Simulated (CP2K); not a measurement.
# Core excitations of dimethyl ether

Aim: the absorption lines of gas-phase dimethyl ether (O K and C K edges), atom by atom, and how they depend on functional, basis and the core-level correction.

Main program and level: CP2K 2026.2; linear-response TDDFT with core-valence separation, all-electron GAPW.

### 1. Starting point

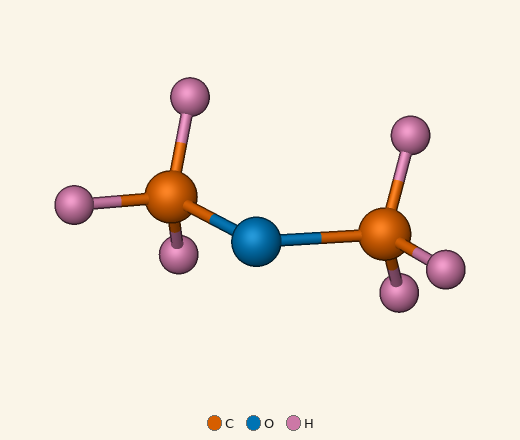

The starting structure, seen tilted (carbon orange, oxygen blue, hydrogen pink).

Bond lengths: C1–O2 1.421 Å, O2–C3 1.421 Å, C1–H4 1.094 Å, C1–H5 1.094 Å, C1–H6 1.093 Å, C3–H7 1.094 Å, C3–H8 1.093 Å, C3–H9 1.094 Å. Angles: C1–O2–C3 111.5°, O2–C1–H4 110.5°, O2–C1–H5 110.5°, O2–C1–H6 108.4°, H4–C1–H5 110.1°, H4–C1–H6 108.6°, H5–C1–H6 108.6°, O2–C3–H7 110.5°, O2–C3–H8 108.4°, O2–C3–H9 110.5°, H7–C3–H8 108.6°, H7–C3–H9 110.1°, H8–C3–H9 108.6°.

### 2. Relaxing the start structure

The start structure is a rough guess, built from the bonding pattern.

run.inp reads:

```
&GLOBAL
  PROJECT mol
  RUN_TYPE GEO_OPT
  PRINT_LEVEL LOW
  PREFERRED_DIAG_LIBRARY SCALAPACK
&END GLOBAL
&MOTION
  &GEO_OPT
    OPTIMIZER BFGS
    MAX_ITER 60
    MAX_FORCE 6.0E-4
    MAX_DR 6.0E-3
    RMS_DR 3.0E-3
  &END GEO_OPT
&END MOTION
&FORCE_EVAL
  &DFT
    BASIS_SET_FILE_NAME BASIS_MOLOPT_UZH
    POTENTIAL_FILE_NAME POTENTIAL_UZH
    CHARGE 0
    &MGRID
      CUTOFF 320
      REL_CUTOFF 40
    &END MGRID
    &SCF
      EPS_SCF 1.0E-6
      MAX_SCF 60
    &END SCF
    &XC
      &XC_FUNCTIONAL PBE
      &END XC_FUNCTIONAL
    &END XC
  &END DFT
  &SUBSYS
    &CELL
      ABC 12 12 12
      PERIODIC XYZ
    &END CELL
    &TOPOLOGY
      &CENTER_COORDINATES
      &END CENTER_COORDINATES
    &END TOPOLOGY
    &COORD
      C     1.171800    0.054700   -0.079300
      O    -0.036400    0.259700   -0.799000
      C    -1.175400   -0.029000    0.000300
      H     1.257700   -0.989900    0.235500
      H     1.215700    0.715700    0.791700
      H     2.010700    0.290600   -0.739600
      H    -1.165300   -1.076300    0.317700
      H    -2.071700    0.145100   -0.601100
      H    -1.207200    0.629300    0.873900
    &END COORD
    &KIND C
      BASIS_SET TZV2P-MOLOPT-PBE-GTH-q4
      POTENTIAL GTH-PBE-q4
    &END KIND
    &KIND O
      BASIS_SET TZV2P-MOLOPT-PBE-GTH-q6
      POTENTIAL GTH-PBE-q6
    &END KIND
    &KIND H
      BASIS_SET TZV2P-MOLOPT-PBE-GTH-q1
      POTENTIAL GTH-PBE-q1
    &END KIND
  &END SUBSYS
&END FORCE_EVAL
```

The run is started by

```sh
$ OMP_NUM_THREADS=2 cp2k.psmp -i run.inp -o run.out
```

Numbers of over 12 decimals in the logs are rounded to 6 here.

The log of the run:

```text
 [... set-up and first SCF ...]
    13 DIIS/Diag.  0.19E-05    1.1     0.00000071       -30.9499507489 -3.29E-12
  *** SCF run converged in    13 steps ***
  Electronic density on regular grids:        -20.0000000101       -0.0000000101
  Core density on regular grids:               19.9999999988       -0.0000000012
  Total charge density on r-space grids:       -0.0000000113
  Total charge density g-space grids:          -0.0000000113
  Overlap energy of the core charge distribution:               1.73425e-06
[...]
Total charge density on r-space grids:        0.0000000339
  Total charge density g-space grids:           0.0000000339
  Overlap energy of the core charge distribution:               1.37884e-06
  Self energy of the core charge distribution:                -76.642919
  Core Hamiltonian energy:                                     23.217498
  Hartree energy:                                              31.614457
  Exchange-correlation energy:                                 -9.140012
  Total energy:                                               -30.950975
 ENERGY| Total FORCE_EVAL ( QS ) energy [hartree]            -30.950975
```

Elapsed: 3 min, on 2 threads of Arm Neoverse V1, shared host; peak memory 0.98 GiB.

The optimisation converged. Bond lengths (Å): C1–O2 1.426, O2–C3 1.425, C–H 1.096 to 1.106.

### 3. O K edge, PBEh(45%), aug-cc-pVDZ

One atom of each bonding pattern is excited: O2 (bonded to 2 C).

run.inp reads:

```
&GLOBAL
  PROJECT mol
  RUN_TYPE ENERGY
  PRINT_LEVEL LOW
  PREFERRED_DIAG_LIBRARY SCALAPACK
&END GLOBAL
&FORCE_EVAL
  &DFT
    BASIS_SET_FILE_NAME EMSL_BASIS_SETS
    POTENTIAL_FILE_NAME POTENTIAL
    AUTO_BASIS RI_XAS MEDIUM
    CHARGE 0
    &MGRID
      CUTOFF 300
      REL_CUTOFF 50
      NGRIDS 5
    &END MGRID
    &QS
      METHOD GAPW
    &END QS
    &POISSON
      PERIODIC NONE
      PSOLVER WAVELET
    &END POISSON
    &SCF
      SCF_GUESS ATOMIC
      EPS_SCF 1.0E-07
      MAX_SCF 60
    &END SCF
    &XC
      &XC_FUNCTIONAL
        &HYB_GGA_XC_PBEH
          _BETA 0.45
        &END HYB_GGA_XC_PBEH
      &END XC_FUNCTIONAL
      &HF
        FRACTION 0.45
        &MEMORY
          MAX_MEMORY 3000
        &END MEMORY
      &END HF
    &END XC
    &XAS_TDP
      &DONOR_STATES
        DEFINE_EXCITED BY_INDEX
        ATOM_LIST 2
        STATE_TYPES 1s
        N_SEARCH 3
        LOCALIZE
      &END DONOR_STATES
      TAMM_DANCOFF T
      N_EXCITED 30
      GRID O 150 200
      &KERNEL
        RI_REGION 3
        &XC_FUNCTIONAL
          &HYB_GGA_XC_PBEH
            _BETA 0.45
          &END HYB_GGA_XC_PBEH
        &END XC_FUNCTIONAL
        &EXACT_EXCHANGE
          FRACTION 0.45
        &END EXACT_EXCHANGE
      &END KERNEL
    &END XAS_TDP
    &LOCALIZE
    &END LOCALIZE
  &END DFT
  &SUBSYS
    &CELL
      ABC 13 13 13
      PERIODIC NONE
    &END CELL
    &TOPOLOGY
      &CENTER_COORDINATES
      &END CENTER_COORDINATES
    &END TOPOLOGY
    &COORD
      C     1.174084    0.058326   -0.096156
      O    -0.046281    0.239271   -0.810903
      C    -1.178903   -0.033479    0.009978
      H     1.288916   -0.985666    0.249613
      H     1.230298    0.727602    0.782353
      H     1.991019    0.301094   -0.785991
      H    -1.180267   -1.082121    0.361153
      H    -2.071268    0.142424   -0.602519
      H    -1.207598    0.632548    0.892471
    &END COORD
    &KIND C
      BASIS_SET aug-cc-pVDZ
      POTENTIAL ALL
    &END KIND
    &KIND O
      BASIS_SET aug-cc-pVDZ
      POTENTIAL ALL
    &END KIND
    &KIND H
      BASIS_SET aug-cc-pVDZ
      POTENTIAL ALL
    &END KIND
  &END SUBSYS
&END FORCE_EVAL
```

The log of the run:

```text
[banner, memory and clock lines left out]
 [... set-up lines ...]
 [... banner ...]
 TOTAL NUMBERS AND MAXIMUM NUMBERS
  Total number of            - Atomic kinds:                                   3
                             - Atoms:                                          9
                             - Shell sets:                                    54
                             - Shells:                                        57
                             - Primitive Cartesian functions:                 93
                             - Cartesian basis functions:                    129
                             - Spherical basis functions:                    123
  Maximum angular momentum of the orbital basis functions:                     2
 SCF PARAMETERS         Density guess:                                    ATOMIC
                        max_scf:                                              60
                        max_scf_history:                                       0
                        max_diis:                                              4
                        eps_scf:                                        1.00E-07
                        eps_scf_history:                                0.00E+00
                        eps_diis:                                       1.00E-01
                        eps_eigval:                                     1.00E-05
                        level_shift [a.u.]:                             0.000000
                        Mixing method:                           DIRECT_P_MIXING
                        No outer SCF
 Extrapolation method: initial_guess
 Number of electrons:                                                         26
 Number of occupied orbitals:                                                 13
 Number of molecular orbitals:                                                13
 Number of orbital functions:                                                123
 Number of independent orbital functions:                                    123
 SCF WAVEFUNCTION OPTIMIZATION
  Step     Update method      Time    Convergence         Total energy    Change
     1 P_Mix/Diag. 0.40E+00    6.6     0.54477255      -155.3904118415 -1.55E+02
     2 P_Mix/Diag. 0.40E+00    2.4     0.32502526      -155.0691359718  3.21E-01
     3 P_Mix/Diag. 0.40E+00    2.4     0.19602309      -154.9480067025  1.21E-01
     4 P_Mix/Diag. 0.40E+00    2.4     0.11824294      -154.9027587858  4.52E-02
     5 P_Mix/Diag. 0.40E+00    2.5     0.07133261      -154.8858056348  1.70E-02
     6 DIIS/Diag.  0.46E-02    2.4     0.04352124      -154.8794113573  6.39E-03
     7 DIIS/Diag.  0.81E-03    2.4     0.00099509      -154.8754139610  4.00E-03
     8 DIIS/Diag.  0.11E-02    2.4     0.00026407      -154.8754140597 -9.87E-08
     9 DIIS/Diag.  0.16E-03    2.4     0.00006969      -154.8754143791 -3.19E-07
    10 DIIS/Diag.  0.50E-04    2.4     0.00004196      -154.8754143858 -6.71E-09
    11 DIIS/Diag.  0.40E-05    2.4     0.00000385      -154.8754143912 -5.39E-09
    12 DIIS/Diag.  0.19E-05    2.4     0.00000108      -154.8754143912 -3.95E-11
    13 DIIS/Diag.  0.18E-05    2.4     0.00000088      -154.8754143912 -4.49E-12
    14 DIIS/Diag.  0.13E-05    2.4     0.00000035      -154.8754143912 -6.25E-13
    15 DIIS/Diag.  0.68E-07    2.4     0.00000004      -154.8754143912 -3.98E-13
  *** SCF run converged in    15 steps ***
  Electronic density on regular grids:        -20.3757054877        5.6242945123
  Core density on regular grids:               26.0000000000       -0.0000000000
  Hard and soft densities (Lebedev):         -122.4821960228     -116.8579012878
  Total Rho_soft + Rho1_hard - Rho1_soft      -26.0000002227
  Total charge density (r-space):              -0.0000002227
  Total Rho_soft + Rho0_soft (g-space):        -0.0000002752
  Overlap energy of the core charge distribution:               3.81788e-06
  Self energy of the core charge distribution:               -139.598457
  Core Hamiltonian energy:                                    -18.177023
  Hartree energy:                                              48.207251
  Exchange-correlation energy:                                 -5.528893
  Hartree-Fock Exchange energy:                                -9.309031
  GAPW| Exc from hard and soft atomic rho1:                    -6.646756
  GAPW| local Eh = 1 center integrals:                        -23.822509
  Total energy:                                              -154.875414
  !===========================================================================!
  !                              XAS TDP                                      !
  !    Starting TDDFPT driven X-rays absorption spectroscopy calculations     !
  !===========================================================================!
  # Create and initialize the XAS_TDP environment
 LOCALIZE| The spread relative to a set of orbitals is computed
 LOCALIZE| Orbitals to be localized: Those with index between          1 and        3
 LOCALIZE| Spread defined by the Berry phase operator
 LOCALIZE| Optimal unitary transformation generated by Jacobi algorithm
  XAS_TDP| Reference calculation: Restricted Closed-Shell Kohn-Sham
  XAS_TDP| Tamm-Dancoff Approximation (TDA): On
  XAS_TDP| Transition Dipole Representation: VELOCITY
  XAS_TDP| EPS_PGF_XAS: 1.0E-05 (= EPS_PGF_ORB)
  XAS_TDP| EPS_FILTER: 1.0E-10
  XAS_TDP| Radial Grid(s) Info: Kind,  na,  nr
                                   O, 150, 200
  XAS_TDP| RI Region's Radius:  3.00 Ang
  XAS_TDP| XC Kernel Functional(s) used for the kernel:
 [... set-up lines ...]
  XAS_TDP| Exact Exchange Kernel: Yes
  EXACT_EXCHANGE| Scale: 0.450
  EXACT_EXCHANGE| Potential : Coulomb
  EXACT_EXCHANGE| EPS_SCREENING: 1.0E-08
  XAS_TDP| Overlap matrix occupation:  1.00
  # Localizing core orbitals for better identification
    Spread Functional     sum_in -w_i ln(|z_in|^2)    sum_in w_i(1-|z_in|^2)
                          sum_in w_i(1-|z_in|^2)/n
    Initial Spread (Berry) :                 1.8333494736        1.7898204215
                                             0.5966068072
    Localization by iterative Jacobi rotation
    Localization  for spin   1 converged in      2 iterations
    Spread Functional     sum_in -w_i ln(|z_in|^2)    sum_in w_i(1-|z_in|^2)
                          sum_in w_i(1-|z_in|^2)/n
    Total Spread (Berry) :                   0.2502680805        0.2500259600
                                             0.0833419867
  # Diagonalize localized MOs wrt the KS matrix in the subspace of each excited
    atom for better donor state identification.
  # Assign the relevant subset of the    3  lowest energy MOs to excited atoms
                    Associated    Associated        Distance to   MO spread (Ang^2)
  Spin  MO index    atom index     atom kind    MO center (Ang)   -w_i ln(|z_ij|^2)
     1         1             2             O          1.147E-04           1.498E-02
  # Integrating the xc kernel on the atomic grids ...
      Excited atom, natoms in RI_REGION:
                 2                    9
  # Computing the RI 3-center Coulomb integrals ...
  # Computing the RI 3-center Exchange integrals for batch    1(/   1) of 1 atoms of kind: O
  # Start of calculations for donor state of type 1s for atom   2 of kind O
    The following localized MO(s) have been associated with the donor state(s)
    based on the overlap with the components of a minimal STO basis:
                                             Spin   MO index     overlap(sum)
                                                1          1          0.99717
    The next best overlap for spin 1 is 0.00000 for MO with index    1
    Mulliken population analysis retricted to the associated MO(s) yields:
                                                  Spin  MO index     charge
                                                     1         1      0.997
    Calculations done:
    First singlet XAS excitation energy (eV):                531.296773
  !===========================================================================!
  !     End of TDDFPT driven X-rays absorption spectroscopy calculations      !
  !===========================================================================!
 ENERGY| Total FORCE_EVAL ( QS ) energy [hartree]           -154.875414
```

The job ended after 46 s (2 threads; peak memory 1.4 GiB).

123 basis functions. The leading line of an atom is its first one with 35 % of the strongest within 2.5 eV of its lowest line over the strength cut. The first lines with a strength over 0.0015, states within 0.01 eV together:

```csv
atom,energy (eV),states,"strength, one atom"
O2 (bonded to 2 C),531.30,1,0.0138
,531.47,1,0.0035
,531.94,1,0.0190
,532.88,1,0.0131
,533.79,2,0.0266
,533.83,1,0.0069
,534.51,1,0.0084
```

On this uncorrected scale the thresholds (GW2X ionisation energy less its shift, from the run below) lie at O2 533.1 eV; lines above them are discretised continuum.

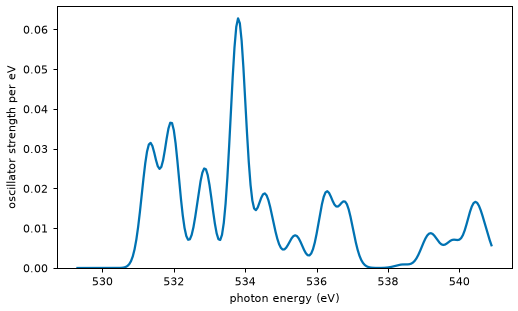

The O K spectrum of all atoms, Gaussian full width 0.5 eV.

### 4. GW2X correction, O K edge

Changed: GW2X switched on. The orbitals of the earlier run with this functional and basis are copied in, so most of the SCF is skipped.

run.inp, as its differences from that of step 3:

```diff
@@ -25,3 +25,3 @@
     &SCF
-      SCF_GUESS ATOMIC
+      SCF_GUESS RESTART
       EPS_SCF 1.0E-07
@@ -64,2 +64,4 @@
       &END KERNEL
+      &GW2X
+      &END GW2X
     &END XAS_TDP
```

The log of the run:

```text
 [... SCF ...]
 Total energy:                                              -154.875414
 [...]
  # Start of calculations for donor state of type 1s for atom   2 of kind O
    The following localized MO(s) have been associated with the donor state(s)
    based on the overlap with the components of a minimal STO basis:
                                             Spin   MO index     overlap(sum)
                                                1          1          0.99717
    The next best overlap for spin 1 is 0.00000 for MO with index    1
    Mulliken population analysis retricted to the associated MO(s) yields:
                                                  Spin  MO index     charge
                                                     1         1      0.997
    - GW2X correction for donor MO with spin  1 and MO index    1:
                             iteration                convergence (eV)
                                     1                       17.243908
                                     2                        4.165577
                                     3                        0.090639
                                     4                        0.000036
      Final GW2X shift for this donor MO (eV):   5.006824
    Calculations done:
    First singlet XAS excitation energy (eV):                536.303598
    Ionization potentials for XPS (GW2X):                    538.146399
  !===========================================================================!
  !     End of TDDFPT driven X-rays absorption spectroscopy calculations      !
  !===========================================================================!
 ENERGY| Total FORCE_EVAL ( QS ) energy [hartree]           -154.077470
```

Run time: 14 s. Hardware: 2 threads; peak memory 1.3 GiB; 22 s of CPU time.

The closing ENERGY line (-154.077 Ha) differs from the SCF total energy (-154.875 Ha); it is printed after the GW2X step and isn't used here.

Against PBEh(45%) in aug-cc-pVDZ, the leading line moves by +5.00 eV, to 536.30 eV.

```csv
atom,GW2X shift (eV),core ionisation energy (eV),leading line (eV),term value (eV)
O2,5.01,538.15,536.30,1.85
```

### 5. C K edge, PBEh(45%), aug-cc-pVDZ

One atom of each bonding pattern is excited: C1 (bonded to O and 3 H), counted 2 times.

run.inp, as its differences from that of step 4:

```diff
@@ -45,3 +45,3 @@
         DEFINE_EXCITED BY_INDEX
-        ATOM_LIST 2
+        ATOM_LIST 1
         STATE_TYPES 1s
@@ -52,3 +52,3 @@
       N_EXCITED 30
-      GRID O 150 200
+      GRID C 150 200
       &KERNEL
@@ -64,4 +64,2 @@
       &END KERNEL
-      &GW2X
-      &END GW2X
     &END XAS_TDP
```

The log of the run:

```text
 [... SCF ...]
 Total energy:                                              -154.875414
 [...]
  # Start of calculations for donor state of type 1s for atom   1 of kind C
    The following localized MO(s) have been associated with the donor state(s)
    based on the overlap with the components of a minimal STO basis:
                                             Spin   MO index     overlap(sum)
                                                1          2          0.99443
    The next best overlap for spin 1 is 0.00000 for MO with index    1
    Mulliken population analysis retricted to the associated MO(s) yields:
                                                  Spin  MO index     charge
                                                     1         2      0.995
    Calculations done:
    First singlet XAS excitation energy (eV):                284.723671
  !===========================================================================!
  !     End of TDDFPT driven X-rays absorption spectroscopy calculations      !
  !===========================================================================!
 ENERGY| Total FORCE_EVAL ( QS ) energy [hartree]           -154.875414
```

Run time: 13 s. Hardware: 2 threads; peak memory 1.3 GiB.

123 basis functions. The leading line of an atom is its first one with 35 % of the strongest within 2.5 eV of its lowest line over the strength cut. The first lines with a strength over 0.0015, states within 0.01 eV together:

```csv
atom,energy (eV),states,"strength, one atom"
"C1 (bonded to O and 3 H), 2 alike",284.72,1,0.0211
,285.32,1,0.0099
,285.70,1,0.0209
,285.72,1,0.0228
,286.29,1,0.0047
,287.03,1,0.0040
,287.13,1,0.0038
```

On this uncorrected scale the thresholds (GW2X ionisation energy less its shift, from the run below) lie at C1 287.0 eV; lines above them are discretised continuum.

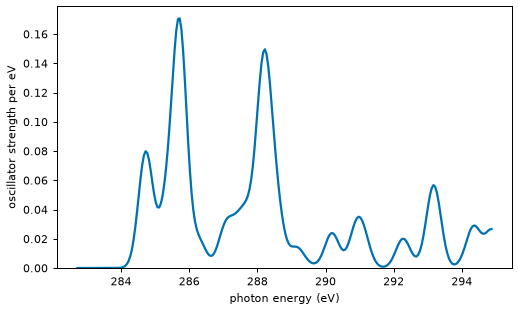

The C K spectrum of all atoms, Gaussian full width 0.5 eV.

(Continued in part 2 of 2.)

[Banner, clock and machine lines of the logs are left out without a mark of their own.]

[Logs are printed without paths, hosts, clocks, repeated set-up lines and the standing remarks that a program may print on its own settings, such as how far it seeks lower states.]

[Hosts, paths, dates, database ids (printed as entryN), source tags and the programs' standing remarks are cut or masked in the printed files.]
